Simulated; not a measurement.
**Single-point calculation, with input and output: Ge$_{2}$Si**

System: Ge$_{2}$Si (P-3m1, 6 atoms in the cell).
Method: DFT, r2SCAN, plane waves, PAW.

The structure was built on a prototype by a generator. The run did not end well. The geometry comes from this level: r2SCAN.

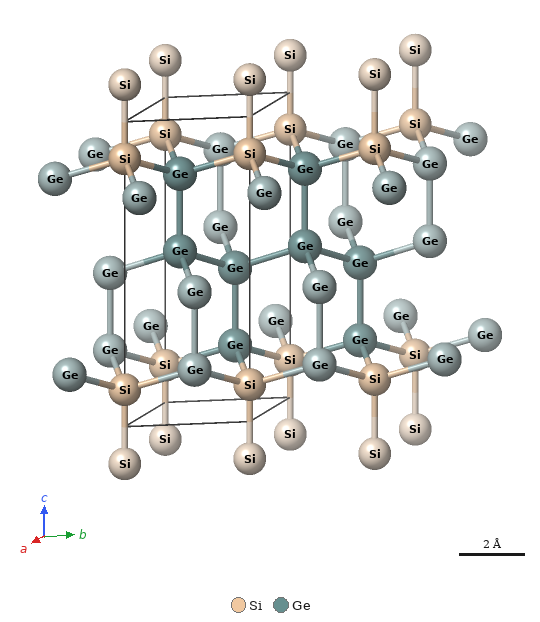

*The structure (ball-and-stick view of the cell of the calculation, repeated 1 × 2 × 1, seen slightly off an axis; neighbours outside the cell are drawn fainter). An atom can appear more than once, as a periodic image.*

Near neighbours in the periodic cell (some may lie outside the picture): Si has 3 Ge at 2.41 Å and 1 Si at 2.35 Å; Ge has 4 Ge at 2.43 to 2.45 Å; Ge has 1 Ge at 2.45 Å and 3 Si at 2.41 Å.

## Input
```yaml
crystal:
  lattice:
    - [3.955968109, 0.0, 0.0]
    - [-1.9779840545, 3.425968879, 0.0]
    - [0.0, 0.0, 9.6567647791]
  atoms:
    - { symbol: Si, position: [0.0, 0.0, 0.8784375496] }
    - { symbol: Ge, position: [0.6666666667, 0.3333333333, 0.5432106259] }
    - { symbol: Ge, position: [0.3333333333, 0.6666666667, 0.2026077087] }
    - { symbol: Ge, position: [0.6666666667, 0.3333333333, 0.7973922913] }
    - { symbol: Ge, position: [0.3333333333, 0.6666666667, 0.4567893741] }
    - { symbol: Si, position: [0.0, 0.0, 0.1215624504] }
kpoints:
  mp_grid: { grid: [6, 6, 2] }
hamiltonian:
  xc: r2scan
scf:
  occupations: { method: fixed }
dielectric: {}
```

Run on 4 threads of Arm Neoverse V2, 24 GiB of memory available, shared host.

Command:
```bash
dft run input.yaml --threads 4 --pin off --max-ram 6451MiB --backend cpu --events-out ev --progress --plain --runs-dir out
```

## The program's output
```
Engine: dft, aarch64-unknown-linux-gnu
Pseudopotentials: kind: paw
Pseudopotential: Si, paw, valence charge 4, recommended cutoff 500 eV (meta_gga), Si.paw
Pseudopotential: Ge, paw, valence charge 14, recommended cutoff 500 eV (meta_gga), Ge.paw
Functional definition: r2SCAN
  parameter k0 = 0.174
  parameter k1 = 0.065
  parameter a1 = 4.9479
  exchange = r2scan_x(k0 = k0, k1 = k1, a1 = a1)
  correlation = r2scan_c
Crystal: 6 atoms, lattice volume = 130.878 Å³
Basis set: ecut = 500 eV, 3281 PW (Γ), exchange–correlation on 120×120×288 points (64 copies of the dense FFT grid, shifted against one another)
Bands: 39, of which v1, the nominal top of the filled ones, is band 32 counted from 1 (31 counted from 0)
Symmetry: 12 space group operations
k-points: 26 of 72 (irreducible under 2 space group operations, time reversal used)
Non-local potential: Si, projectors of the file, l = 0: 2, l = 1: 2, l = 2: 2
Non-local potential: Ge, projectors of the file, l = 0: 2, l = 1: 2, l = 2: 3, l = 3: 1
PAW form: soft (Blöchl's): semilocal exchange-correlation on the pseudo side does not see the compensation charge
PAW frozen core: Si, regenerated for the run's functional (the file was generated under x = pbe(κ = 0.804, μ = 0.2195149727645171), c = pbe(β = 0.06672455060314922))
PAW frozen core: Ge, regenerated for the run's functional (the file was generated under x = pbe(κ = 0.804, μ = 0.2195149727645171), c = pbe(β = 0.06672455060314922))
PAW one-centre angular grid: Si, 302 points (default); XC on 160 Gauss nodes
PAW one-centre angular grid: Ge, 590 points (default); XC on 160 Gauss nodes
Initial density: superposition of atomic densities (neutral atoms: chi_scale 0, normalization atom), corrected by the library's trained network
Initial wavefunctions: pseudopotential atomic-orbital guess
Functional: x = r2scan, c = r2scan; τ floored in thin density (d = 2e-4 eV/Å³)
SCF iter   1: F=—  HF=-18489.630672 eV  |F-HF|=—  |Δ(HF+E_count)|=         —  Δρ=6.06e-3  dr2=3.36e-2  dr2_τ=2.03e-2  ethr=1.77e-3  ⟨swp⟩=4.4  Hψ=3452  notcnv=0  defer=113
preconditioner: auto → Resta (q_TF=auto, 2.422 Å⁻¹)  ε∞=2.5  [insulator: Δε(μ)=0.826 eV  Ē_g=21.177 eV  n_scr=36 (ndim 8)  ℏωp=26.0 eV  f_vac=0.021  ε∞_Penn≈2.5]
SCF iter   2: F=—  HF=-18489.659399 eV  |F-HF|=—  |Δ(HF+E_count)|=   2.87e-2  Δρ=1.83e-3  dr2=4.39e-3  dr2_τ=7.92e-5  ethr=5.26e-5  ⟨swp⟩=2.9  Hψ=2148  notcnv=0  defer=128
SCF iter   3: F=—  HF=-18489.658593 eV  |F-HF|=—  |Δ(HF+E_count)|=   8.05e-4  Δρ=1.26e-3  dr2=1.15e-3  dr2_τ=8.69e-6  ethr=6.85e-6  ⟨swp⟩=2.3  Hψ=1829  notcnv=0  defer=130
SCF iter   4: F=—  HF=-18489.658574 eV  |F-HF|=—  |Δ(HF+E_count)|=   1.99e-5  Δρ=2.89e-4  dr2=1.67e-4  dr2_τ=1.72e-6  ethr=1.80e-6  ⟨swp⟩=2.2  Hψ=1285  notcnv=0  defer=130
SCF iter   5: F=—  HF=-18489.658538 eV  |F-HF|=—  |Δ(HF+E_count)|=   3.55e-5  Δρ=5.40e-5  dr2=4.98e-6  dr2_τ=4.34e-8  ethr=2.61e-7  ⟨swp⟩=3.0  Hψ=1793  notcnv=0  defer=102
SCF iter   6: F=—  HF=-18489.658539 eV  |F-HF|=—  |Δ(HF+E_count)|=   1.06e-6  Δρ=1.49e-5  dr2=2.14e-7  dr2_τ=2.88e-9  ethr=7.78e-9  ⟨swp⟩=2.0  Hψ=1802  notcnv=0  defer=51
SCF iter   7: F=—  HF=-18489.658539 eV  |F-HF|=—  |Δ(HF+E_count)|=   5.05e-8  Δρ=5.02e-6  dr2=3.21e-8  dr2_τ=2.89e-10  ethr=3.34e-10  ⟨swp⟩=2.0  Hψ=1800  notcnv=0  defer=51
SCF iter   8: F=—  HF=-18489.658539 eV  |F-HF|=—  |Δ(HF+E_count)|=   4.01e-9  Δρ=1.20e-6  dr2=1.64e-9  dr2_τ=2.39e-11  ethr=5.02e-11  ⟨swp⟩=2.0  Hψ=1764  notcnv=0  defer=51
SCF iter   9: F=-18489.658539 eV  HF=-18489.658539 eV  |F-HF|=1.02e-10  |Δ(HF+E_count)|=   1.03e-9  Δρ=2.74e-7  dr2=9.99e-11  dr2_τ=1.33e-12  ethr=1.00e-12  ⟨swp⟩=7.8  Hψ=3895  notcnv=0
SCF 1 converged in 9 iterations: F = -18489.658539 eV  dr2 = 9.99e-11
  greatest PAW one-centre occupation: 0.998 electrons in one spin orbital (limit 2), on the Ge atom at site 4 (counted from 0), in its partial waves of l = 2
DFPT response loops at Γ: preconditioner auto → Resta (q_TF=auto, 2.422 Å⁻¹)  ε∞=8.4 (no band partly filled); β = 1.00, the filter's whole step (`scf.mixing.beta` (0.50) is not read by the response loops at its default; to damp them type it under 1.00, their step now; it binds the ground state too); Broyden in place of MSR1
── the response to a field inside a basis, on 14×14×6 k-points: an SCF that follows is theirs, and a resumed run solves both again ──
Bands: 33, of which v1, the nominal top of the filled ones, is band 32 counted from 1 (31 counted from 0)
k-points: 315
Initial density: handed on by an earlier stage of this run
Initial wavefunctions: pseudopotential atomic-orbital guess (no wavefunctions were taken with the density)
Eigensolver: Dense (315 Hₖ)
SCF iter   1: F=—  HF=-18489.535306 eV  |F-HF|=—  |Δ(HF+E_count)|=         —  Δρ=5.98e-4  dr2=3.41e-4  dr2_τ=1.17e-5  ethr=1.00e-1
preconditioner: auto → Resta (q_TF=auto, 2.422 Å⁻¹)  ε∞=2.8  [insulator: Δε(μ)=0.795 eV  Ē_g=19.455 eV  n_scr=36 (ndim 8)  ℏωp=26.0 eV  f_vac=0.019  ε∞_Penn≈2.8]
SCF iter   2: F=—  HF=-18489.535348 eV  |F-HF|=—  |Δ(HF+E_count)|=   4.18e-5  Δρ=3.59e-4  dr2=1.20e-4  dr2_τ=1.09e-6  ethr=5.33e-7
SCF iter   3: F=—  HF=-18489.535388 eV  |F-HF|=—  |Δ(HF+E_count)|=   4.04e-5  Δρ=7.85e-5  dr2=1.45e-5  dr2_τ=9.96e-8  ethr=1.88e-7
SCF iter   4: F=—  HF=-18489.535384 eV  |F-HF|=—  |Δ(HF+E_count)|=   3.60e-6  Δρ=1.99e-5  dr2=8.20e-7  dr2_τ=6.65e-9  ethr=2.27e-8
SCF iter   5: F=—  HF=-18489.535385 eV  |F-HF|=—  |Δ(HF+E_count)|=   2.25e-7  Δρ=5.64e-6  dr2=1.19e-7  dr2_τ=1.34e-9  ethr=1.28e-9
SCF iter   6: F=-18489.535385 eV  HF=-18489.535385 eV  |F-HF|=9.50e-10  |Δ(HF+E_count)|=   3.63e-8  Δρ=2.16e-6  dr2=4.73e-9  dr2_τ=5.50e-11  ethr=1.86e-10
SCF 1 converged in 6 iterations: F = -18489.535385 eV  dr2 = 4.73e-9
DFPT response loops at Γ: preconditioner auto → Resta (q_TF=auto, 2.422 Å⁻¹)  ε∞=8.7 (no band partly filled); β = 1.00, the filter's whole step (`scf.mixing.beta` (0.50) is not read by the response loops at its default; to damp them type it under 1.00, their step now; it binds the ground state too); Broyden in place of MSR1
Step cancelled. What follows is not a result of the run: it is the report of the run's own solve, on kpoints, which converged after 9 SCF iterations.
Free energy (F): -18489.658539 eV
Harris-Foulkes:  -18489.658539 eV  (|F-HF|=1.02e-10)
Internal energy: -18489.658539 eV  (E = F + TS)
E sigma→0 (E₀):  -18489.658539 eV
Fermi energy:    7.685957 eV
--- Per-component energies (eV) ---
  E_band       = -647.724714
  E_kinetic    = 525.065362
  E_local      = -11271.241996  (includes V_loc(G=0)·N_el)
  E_nonlocal   = 1730.713989
  E_hartree    = 5014.675358
  E_xc         = -379.540427
  E_vxc        = -371.276220  (∫ρ·V_xc dr)
  E_paw        = -9176.396808  (= ΣΔE_a)
  E_vpaw       = -1309.460689  (= ΣTr[D̂ρ^β])
  E_aug_tail   = 0.000074  (compensation charges beyond the density's cutoff)
  E_vtau       = 19.124987  (kinetic-family band-sum trace: ∫τ·v_τ [+ j·A + Jᵃ·Aᵃ] dr)
  E_ewald      = -4928.438162
  E_core_change = -4.495929  (= ΣΔE_core)
  E_smearing   = -0.000000  (= −TS)
  E_closure    = -0.000000  (closes the sum)
  Σ components = -18489.658539   (vs F -18489.658539, Δ=0.00e0)
--- Band table (eV; the first three rows and the last of 26) ---
  k-point 0: bands = ["-17.5780", "-17.5780", "-17.5380", "-17.5326", "-17.5026", "-17.5026", "-17.4009", "-17.4009", "-17.3920", "-17.3920", "-17.3735", "-17.3735", "-17.3729", "-17.3729", "-17.3015", "-17.2957", "-17.2808", "-17.2808", "-17.2531", "-17.2531", "-5.3925", "-4.0482", "-3.9378", "1.5809", "1.7867", "6.3491", "6.3491", "6.5570", "6.5570", "7.6502", "7.6860", "7.6860", "8.7184", "8.8334", "9.2683", "10.3323", "10.3323", "10.4256", "11.4115"]
  k-point 1: bands = ["-17.5780", "-17.5780", "-17.5379", "-17.5327", "-17.5026", "-17.5026", "-17.4011", "-17.4011", "-17.3917", "-17.3917", "-17.3733", "-17.3733", "-17.3732", "-17.3732", "-17.3014", "-17.2959", "-17.2808", "-17.2808", "-17.2531", "-17.2531", "-5.1358", "-4.8948", "-3.0920", "0.0527", "4.5350", "5.0759", "6.1989", "6.1989", "6.9986", "6.9986", "7.2768", "7.2768", "8.5366", "9.3817", "9.4384", "10.8723", "10.8723", "11.2084", "11.2084"]
  k-point 2: bands = ["-17.5866", "-17.5840", "-17.5451", "-17.5199", "-17.4879", "-17.4839", "-17.4047", "-17.4029", "-17.3918", "-17.3888", "-17.3782", "-17.3749", "-17.3702", "-17.3682", "-17.3223", "-17.3027", "-17.2965", "-17.2764", "-17.2423", "-17.2404", "-5.0722", "-3.7248", "-3.6363", "1.5296", "1.7360", "4.3946", "5.0331", "5.1492", "5.5874", "6.4099", "6.9385", "7.1204", "9.7266", "9.8570", "10.0623", "10.6649", "11.3014", "11.6991", "12.0779"]
  k-point 25: bands = ["-17.6031", "-17.5795", "-17.5650", "-17.4785", "-17.4512", "-17.4398", "-17.4303", "-17.4152", "-17.3876", "-17.3862", "-17.3794", "-17.3752", "-17.3658", "-17.3552", "-17.3548", "-17.3362", "-17.3248", "-17.2559", "-17.2423", "-17.2174", "-3.1924", "-2.8571", "-1.4664", "-0.7312", "0.4046", "0.9582", "3.4918", "3.9418", "4.0538", "4.8264", "4.8781", "5.8049", "9.7170", "10.1606", "10.7103", "11.2042", "11.3634", "11.8921", "12.6981"]
End of that report.
Error: SIGTERM received: cancelled by the caller after 816 completed visits to k-points in the stopped stage of the field's basis
```

## What the run reported

| quantity | value |
| --- | --- |
| outcome | stopped at the time limit |
| space group (tolerance 0.01 Å) | P-3m1 (164) |
| wall time | 4.4 min (CPU time 17 min) |
| peak memory | 3.8 GiB |

## What went wrong

The run was cut off by its time limit, so the output is incomplete.
